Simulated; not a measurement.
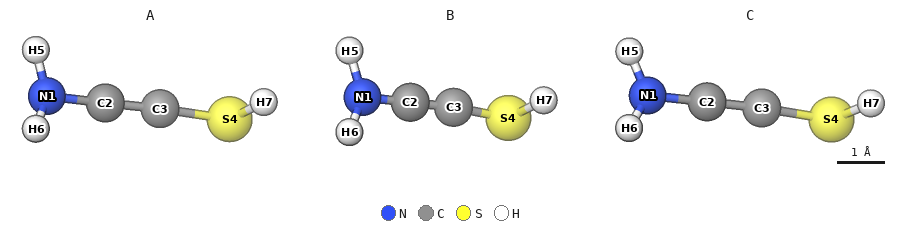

3 geometries from one relaxation of C$_{2}$H$_{3}$NS, in shuffled order. The picture is a ball-and-stick view, seen at a tilt.



All numbers below come from RKS PBE-D4/def2-SVP. (force threshold 0.03 eV/Å; at most 250 steps)

Question: Order the frames from highest to lowest energy.

Answer: B, A, C. They are steps 0, 3, 11, at +1141.7 kJ/mol, +11.2 kJ/mol relative to the last. Over 11 geometry steps the energy falls by 1141.7 kJ/mol. The largest force component goes from 26 to 0.022 eV/Å. The largest move after the best rigid fit is that of H7, 0.62 Å. Largest moves by element: H 0.62 Å, S 0.50 Å, N 0.34 Å, C 0.18 Å. Some distances before and after: C2–S4 2.343 → 2.910 Å, C3–S4 1.372 → 1.681 Å, N1–C2 1.076 → 1.335 Å, C2–C3 0.983 → 1.237 Å. Among the angles between lasting bonds that change: H5–N1–H6 124.5° → 114.5°, C3–S4–H7 90.6° → 99.9°, C2–N1–H5 112.2° → 119.0°.

The run behind this (7 atoms in its input) needed 12 s on 2 threads of Arm Neoverse V2. Command: `dft run in.yaml --threads 2 --pin off --events-out ev --progress --plain --max-ram 4352MiB`. The host was shared, so the time is rough. The program was a development build.
